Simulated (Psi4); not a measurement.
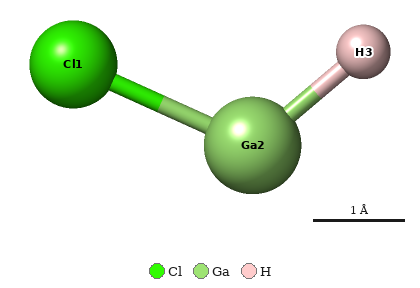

The structure (ball-and-stick view, seen on its broad side; atoms are numbered from 1 in the order of the input). Sticks mark near contacts.

GaHCl: field calculation

GaHCl, multiplicity 2, computed with wB97X-D3/def2-SV(P), UKS, in an applied electric field (Psi4 1.11).

The geometry comes from this level: PBE0-D4/def2-TZVP.

Input (job.in)
```
memory 1.6 GB

molecule {
  0 2
  Cl     1.530700    -0.191300     0.805700
  Ga    -0.331100    -0.583500    -0.232800
  H     -1.210500     0.710000    -0.586300
  units angstrom
  symmetry c1
  no_reorient
  no_com
}

set reference uks
set scf_type pk
set perturb_h true
set perturb_with dipole
set perturb_dipole [0.0, 0.001, 0.0]
set dft_radial_points 150
set dft_spherical_points 770

energy("wb97x-d3/def2-SV(P)")
print_variables()
```

Machine: 1 thread of Intel Xeon (Granite Rapids), 16 GiB of memory available, shared host.

Run as:
```bash
psi4 -i job.in -o job.out -n 1
```

The program's output
```
Psi4 1.11 release

   => Loading Basis Set <=

    Name: DEF2-SV(P)
    Role: ORBITAL
    Keyword: BASIS

   => WB97X-D3: Empirical Dispersion <=

        s6 =       1.000000
        s8 =       1.000000
       sr6 =       1.281000
    alpha6 =      14.000000
       sr8 =       1.094000

         ---------------------------------------------------------
                                   SCF
                              UKS Reference
                        1 Threads,   1525 MiB Core
         ---------------------------------------------------------

  ==> Geometry <==

    Molecular point group: c1
    Full point group: C1

    Geometry (in Angstrom), charge = 0, multiplicity = 2:

       Center              X                  Y                   Z               Mass
    ------------   -----------------  -----------------  -----------------  -----------------
         CL           1.530700000000    -0.191300000000     0.805700000000    34.968852682000
         GA          -0.331100000000    -0.583500000000    -0.232800000000    68.925573500000
         H           -1.210500000000     0.710000000000    -0.586300000000     1.007825032230

  Running in c1 symmetry.

  Rotational constants: A =      0.66676  B =      0.14320  C =      0.11788 [cm^-1]
  Rotational constants: A =  19988.99935  B =   4293.03870  C =   3534.03407 [MHz]
  Nuclear repulsion =  141.654130185794685

  Charge       = 0
  Multiplicity = 2
  Electrons    = 49
  Nalpha       = 25
  Nbeta        = 24

  ==> Algorithm <==

  SCF Algorithm Type is PK.
  DIIS enabled.
  MOM disabled.
  Fractional occupation disabled.
  Guess Type is SAD.
  Energy threshold   = 1.00e-06
  Density threshold  = 1.00e-06
  Integral threshold = 1.00e-12

  ==> Primary Basis <==

  Basis Set: DEF2-SV(P)
    Blend: DEF2-SV(P)
    Number of shells: 22
    Number of basis functions: 52
    Number of Cartesian functions: 56
    Spherical Harmonics?: true
    Max angular momentum: 2

  ==> DFT Potential <==

   => LibXC <=

    Version 7.1.2

   => Composite Functional: WB97X-D3 <=

    wB97X-D3 Hyb-GGA Exchange-Correlation Functional

    Deriv               =              1
    GGA                 =           TRUE
    Meta                =          FALSE

    Exchange Hybrid     =           TRUE
    MP2 Hybrid          =          FALSE

   => Exchange-Correlation Functionals <=

    1.0000   wB97X-D3 range-separated functional

   => Exact (HF) Exchange <=

    0.8043            HF,LR [omega = 0.2500]
    0.1957               HF

   => LibXC Density Thresholds  <==

    XC_HYB_GGA_XC_WB97X_D3:  1.00E-14

   => Molecular Quadrature <=

    Radial Scheme          =       TREUTLER
    Pruning Scheme         =           NONE
    Nuclear Scheme         =       TREUTLER

    Blocking Scheme        =         OCTREE
    BS radius alpha        =              1
    Pruning alpha          =              1
    Radial Points          =            150
    Spherical Points       =            770
    Total Points           =         325937
    Total Blocks           =           2399
    Max Points             =            256
    Max Functions          =             51
    Weights Tolerance      =       1.00E-15

  ==> Integral Setup <==

  Using in-core PK algorithm.
   Calculation information:
      Number of atoms:                   3
      Number of AO shells:              22
      Number of primitives:             52
      Number of atomic orbitals:        56
      Number of basis functions:        52

      Integral cutoff                 1.00e-12
      Number of threads:                 1

  Performing in-core PK
  Using 2850393 doubles for integral storage.
  We computed 29530 shell quartets total.
  Whereas there are 32131 unique shell quartets.

  Computing range-separated integrals for PK
  We computed 29530 wK shell quartets total.
  Whereas there are 32131 wK unique shell quartets.

  ==> DiskJK: Disk-Based J/K Matrices <==

    J tasked:                  Yes
    K tasked:                  Yes
    wK tasked:                 Yes
    Omega:               2.500E-01
    Memory [MiB]:              767
    Schwarz Cutoff:          1E-12

  Cached 100.0% of DFT collocation blocks in 0.368 [GiB].

  Perturbing V by 0.001000 mu(y).
  Minimum eigenvalue in the overlap matrix is 3.0345653344E-02.
  Reciprocal condition number of the overlap matrix is 9.2613998074E-03.
    Using symmetric orthogonalization.

  ==> Pre-Iterations <==

  SCF Guess: Superposition of Atomic Densities via on-the-fly atomic UHF (no occupation information).

   -------------------------
    Irrep   Nso     Nmo
   -------------------------
     A         52      52
   -------------------------
    Total      52      52
   -------------------------

  ==> Iterations <==

                        Total Energy        Delta E     RMS |[F,P]|

   @UKS iter SAD: -2381.49086635848334   -2.38149e+03   0.00000e+00
   @UKS iter   1: -2383.55247033750857   -2.06160e+00   4.74088e-02 ADIIS/DIIS
   @UKS iter   2: -2363.62535400806792    1.99271e+01   1.69706e-01 ADIIS
   @UKS iter   3: -2384.53767432369204   -2.09123e+01   3.95382e-02 ADIIS/DIIS
   @UKS iter   4: -2385.32390793580180   -7.86234e-01   2.08084e-03 ADIIS/DIIS
   @UKS iter   5: -2385.32787762559565   -3.96969e-03   5.70992e-04 ADIIS/DIIS
   @UKS iter   6: -2385.32859468200149   -7.17056e-04   1.92863e-04 ADIIS/DIIS
   @UKS iter   7: -2385.32874861254504   -1.53931e-04   6.59622e-05 DIIS
   @UKS iter   8: -2385.32879067889098   -4.20663e-05   2.08307e-05 DIIS
   @UKS iter   9: -2385.32879410222176   -3.42333e-06   6.57098e-06 DIIS
   @UKS iter  10: -2385.32879439917542   -2.96954e-07   1.68974e-06 DIIS
   @UKS iter  11: -2385.32879442490639   -2.57310e-08   4.16902e-07 DIIS
  Energy and wave function converged.

  ==> Post-Iterations <==

   Electrons on quadrature grid:
      Nalpha   =   24.9999999909 ; deviation = -9.136e-09
      Nbeta    =   23.9999999937 ; deviation = -6.325e-09
      Ntotal   =   48.9999999845 ; deviation = -1.546e-08

   @Spin Contamination Metric:   4.246048100E-03
   @S^2 Expected:                7.500000000E-01
   @S^2 Observed:                7.542460481E-01
   @S   Expected:                5.000000000E-01
   @S   Observed:                5.000000000E-01

    Orbital Energies [Eh]
    ---------------------

    Alpha Occupied:

       1A   -372.627746     2A   -101.576615     3A    -46.042366
       4A    -40.795780     5A    -40.793948     6A    -40.792998
       7A     -9.551669     8A     -7.308678     9A     -7.303417
      10A     -7.302916    11A     -5.639816    12A     -3.925385
      13A     -3.919656    14A     -3.916601    15A     -0.979174
      16A     -0.969893    17A     -0.969216    18A     -0.967277
      19A     -0.964595    20A     -0.899413    21A     -0.555961
      22A     -0.449191    23A     -0.413652    24A     -0.410686
      25A     -0.297901

    Alpha Virtual:

      26A      0.001574    27A      0.094670    28A      0.149654
      29A      0.169221    30A      0.317895    31A      0.337835
      32A      0.338704    33A      0.416220    34A      0.420229
      35A      0.436042    36A      0.512839    37A      0.548362
      38A      0.727583    39A      0.784203    40A      0.896609
      41A      0.903686    42A      0.929522    43A      0.943776
      44A      1.011672    45A      1.084773    46A      1.098068
      47A      1.354142    48A      2.097991    49A      2.116735
      50A      2.131590    51A      2.179001    52A      2.231124

    Beta Occupied:

       1A   -372.626629     2A   -101.575698     3A    -46.041494
       4A    -40.795312     5A    -40.792842     6A    -40.791931
       7A     -9.550770     8A     -7.306506     9A     -7.302780
      10A     -7.301576    11A     -5.637713    12A     -3.923693
      13A     -3.917485    14A     -3.915091    15A     -0.976828
      16A     -0.967793    17A     -0.965879    18A     -0.965269
      19A     -0.961853    20A     -0.893638    21A     -0.533846
      22A     -0.425485    23A     -0.411688    24A     -0.403009

    Beta Virtual:

      25A     -0.060135    26A      0.007224    27A      0.099302
      28A      0.162873    29A      0.171248    30A      0.328546
      31A      0.340230    32A      0.347626    33A      0.419489
      34A      0.433249    35A      0.440003    36A      0.517420
      37A      0.555022    38A      0.731181    39A      0.803072
      40A      0.900383    41A      0.906497    42A      0.934225
      43A      0.953256    44A      1.018137    45A      1.086179
      46A      1.102694    47A      1.357924    48A      2.103786
      49A      2.122617    50A      2.134960    51A      2.181917
      52A      2.236381

    Final Occupation by Irrep:
              A
    DOCC [    24 ]
    SOCC [     1 ]
    NA   [    25 ]
    NB   [    24 ]

  @UKS Final Energy: -2385.32879442490639

   => Energetics <=

    Nuclear Repulsion Energy =            141.6541301857946848
    One-Electron Energy =               -3601.8789978502504709
    Two-Electron Energy =                1153.4130366917484025
    DFT Exchange-Correlation Energy =     -78.5167513360821800
    Empirical Dispersion Energy =          -0.0002121161163060
    VV10 Nonlocal Energy =                  0.0000000000000000
    Total Energy =                      -2385.3287944249059365

  UHF NO Occupations:
  HONO-2 :   23  A 1.9995621
  HONO-1 :   24  A 1.9983727
  HONO-0 :   25  A 1.0000000
  LUNO+0 :   26  A 0.0016273
  LUNO+1 :   27  A 0.0004379
  LUNO+2 :   28  A 0.0000267
  LUNO+3 :   29  A 0.0000144

Computation Completed

Properties will be evaluated at   0.000000,   0.000000,   0.000000 [a0]

Properties computed using the SCF density matrix

 Multipole Moments:

 ------------------------------------------------------------------------------------
     Multipole            Electronic (a.u.)      Nuclear  (a.u.)        Total (a.u.)
 ------------------------------------------------------------------------------------

 L = 1.  Multiply by 2.5417464519 to convert [e a0] to [Debye]
 Dipole X            :        -28.1105428           27.4904129           -0.6201299
 Dipole Y            :         38.7664321          -38.9861838           -0.2197517
 Dipole Z            :        -11.4890621           11.1376678           -0.3513943
 Magnitude           :                                                    0.7458752

 ------------------------------------------------------------------------------------

	total time  =          8 seconds =       0.13 minutes

  Variable Map:
  ----------------------------------------------------------------------------
  "CURRENT ENERGY"                        =>   -2385.328794424906
  "CURRENT REFERENCE ENERGY"              =>   -2385.328794424906
  "DD SOLVATION ENERGY"                   =>       0.000000000000
  "DFT FUNCTIONAL TOTAL ENERGY"           =>   -2385.328582308789
  "DFT TOTAL ENERGY"                      =>   -2385.328794424906
  "DFT VV10 ENERGY"                       =>       0.000000000000
  "DFT XC ENERGY"                         =>     -78.516751336082
  "DISPERSION CORRECTION ENERGY"          =>      -0.000212116116
  "GRID ELECTRONS ALPHA"                  =>      24.999999990864
  "GRID ELECTRONS BETA"                   =>      23.999999993675
  "GRID ELECTRONS TOTAL"                  =>      48.999999984539
  "NUCLEAR REPULSION ENERGY"              =>     141.654130185795
  "ONE-ELECTRON ENERGY"                   =>   -3601.878997850250
  "PCM POLARIZATION ENERGY"               =>       0.000000000000
  "PE ENERGY"                             =>       0.000000000000
  "SCF ITERATION ENERGY"                  =>   -2385.328794424906
  "SCF ITERATIONS"                        =>      11.000000000000
  "SCF TOTAL ENERGY"                      =>   -2385.328794424906
  "TWO-ELECTRON ENERGY"                   =>    1153.413036691748
  "WB97X-D3 DISPERSION CORRECTION ENERGY" =>      -0.000212116116
  "XC GRID RADIAL POINTS"                 =>     150.000000000000
  "XC GRID SPHERICAL POINTS"              =>     770.000000000000
  "XC GRID TOTAL POINTS"                  =>  325937.000000000000

  Array Variable Map:
  ----------------------------------------------------------------------------
  "CURRENT DIPOLE"                        =>      -0.620129945237 ... -0.351394266342 1 by 3
  "SCF DIPOLE"                            =>      -0.620129945237 ... -0.351394266342 1 by 3
  "SCF TOTAL ENERGIES"                    =>   -2381.490866358483 ... -2385.328794424906 1 by 12

    Psi4 run time: 0:00:08.40
```

Summary

| quantity | value |
| --- | --- |
| outcome | converged |
| total energy | −2385.328794 hartree |
| dispersion energy | −0.000212 hartree |
| basis functions | 52 |
| ⟨S²⟩ | 0.754 |
| dipole moment | 1.90 D |
| wall time | 9.6 s |
| peak memory | 0.65 GiB |

Remarks

Settings chosen away from the usual ones: grid set to [150, 770].
